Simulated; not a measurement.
Al

Input file:

```
crystal:
  lattice:
    - [8.1, 0.0, 0.0]
    - [0.0, 8.1, 0.0]
    - [0.0, 0.0, 8.1]
  atoms:
    - { symbol: Al, position: [0.5, 0.0, 0.0] }
    - { symbol: Al, position: [0.75, 0.25, 0.0] }
    - { symbol: Al, position: [0.75, 0.0, 0.25] }
    - { symbol: Al, position: [0.0, 0.0, 0.0] }
    - { symbol: Al, position: [0.25, 0.25, 0.0] }
    - { symbol: Al, position: [0.5, 0.5, 0.0] }
    - { symbol: Al, position: [0.75, 0.75, 0.0] }
    - { symbol: Al, position: [0.25, 0.0, 0.25] }
    - { symbol: Al, position: [0.5, 0.25, 0.25] }
    - { symbol: Al, position: [0.75, 0.5, 0.25] }
    - { symbol: Al, position: [0.5, 0.0, 0.5] }
    - { symbol: Al, position: [0.75, 0.25, 0.5] }
    - { symbol: Al, position: [0.75, 0.0, 0.75] }
    - { symbol: Al, position: [0.0, 0.5, 0.0] }
    - { symbol: Al, position: [0.25, 0.75, 0.0] }
    - { symbol: Al, position: [0.0, 0.25, 0.25] }
    - { symbol: Al, position: [0.25, 0.5, 0.25] }
    - { symbol: Al, position: [0.5, 0.75, 0.25] }
    - { symbol: Al, position: [0.0, 0.0, 0.5] }
    - { symbol: Al, position: [0.25, 0.25, 0.5] }
    - { symbol: Al, position: [0.5, 0.5, 0.5] }
    - { symbol: Al, position: [0.75, 0.75, 0.5] }
    - { symbol: Al, position: [0.25, 0.0, 0.75] }
    - { symbol: Al, position: [0.5, 0.25, 0.75] }
    - { symbol: Al, position: [0.75, 0.5, 0.75] }
    - { symbol: Al, position: [0.0, 0.75, 0.25] }
    - { symbol: Al, position: [0.0, 0.5, 0.5] }
    - { symbol: Al, position: [0.25, 0.75, 0.5] }
    - { symbol: Al, position: [0.0, 0.25, 0.75] }
    - { symbol: Al, position: [0.25, 0.5, 0.75] }
    - { symbol: Al, position: [0.5, 0.75, 0.75] }
    - { symbol: Al, position: [0.0, 0.75, 0.75] }
scf:
  occupations: { method: gaussian, width: 0.1 }
output:
  forces: true
  stress: true
  core_levels: { shells: { Al: "2p" }, counted_from: fermi_level }
  write_density: true
  write_potential: true
  elf: true
  volumetric_format: npy
kpoints:
  mp_grid: { grid: [6, 6, 6] }
hamiltonian:
  xc: lda
```

Run with:

```sh
dft run input.yaml --threads 8 --pin off --max-ram 20480MiB --backend cpu --events-out ev --progress --plain --runs-dir out
```

Space group Fm-3m; a generated structure, not necessarily the stable one; computed pressure about −4 GPa in this cell.

The calculation used DFT LDA, scalar-relativistic, plane waves, PAW.

In a PAW calculation such maps are meaningful between the atoms, not at the nuclei.

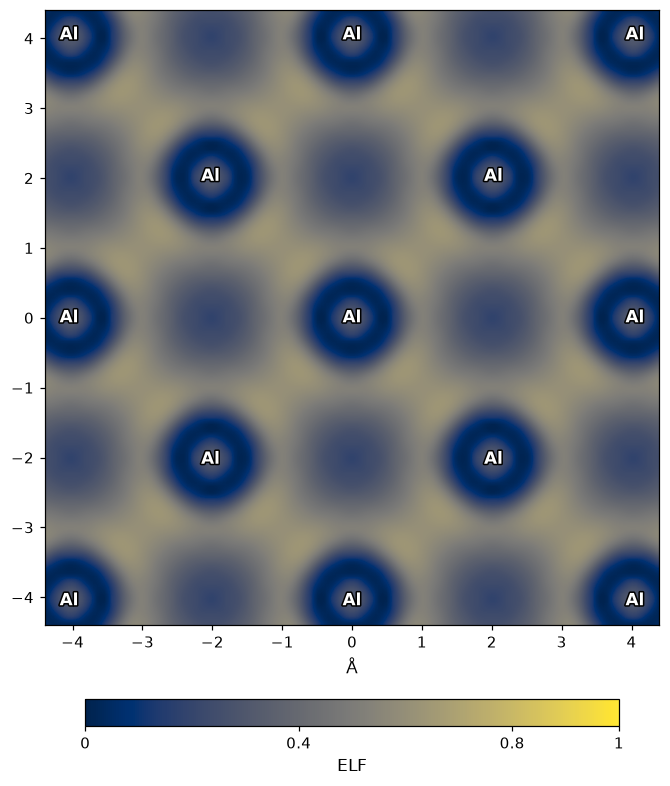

Figure 1. Electron localisation function on the (100) plane of the calculation cell.

> What do the fields say about this system?

- The plane passes through Al nuclei.
- Al–Al (2.86 Å): the ELF peaks at about 0.65 between the atoms.

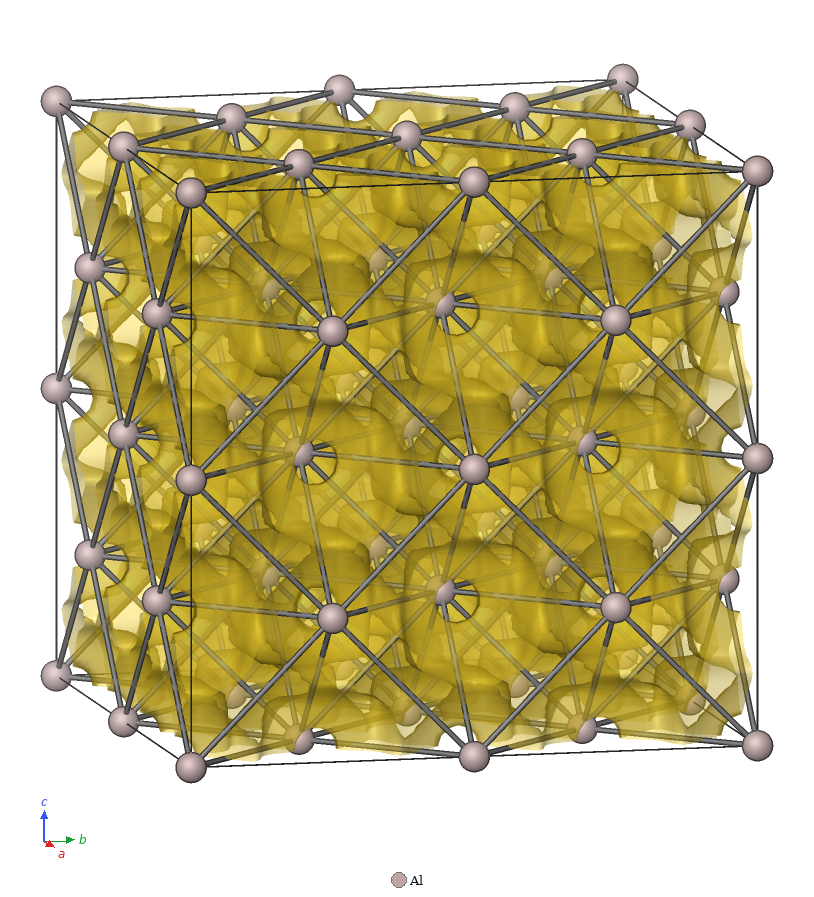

Figure 2. Isosurface of the ELF at 0.55 (yellow), seen slightly off an axis. Core shells and regions of very low density are left out. Sticks mark near contacts.

> Describe the localisation domains.

The surface consists of one network that runs through the whole crystal, counted in one cell of 32 atoms. Regions shared between cells count once. There are no localised bonds or lone pairs at this value.

> Does the calculation make it a metal, or give it a gap?

It is gapless in this calculation (a metal or semimetal).

The LDA single point behind this (32 atoms in its input) took 16 s (wall time) on 8 threads of Arm Neoverse V2, with a peak memory of 2.7 GiB. The host was shared, so the time is rough. The program was a development build.
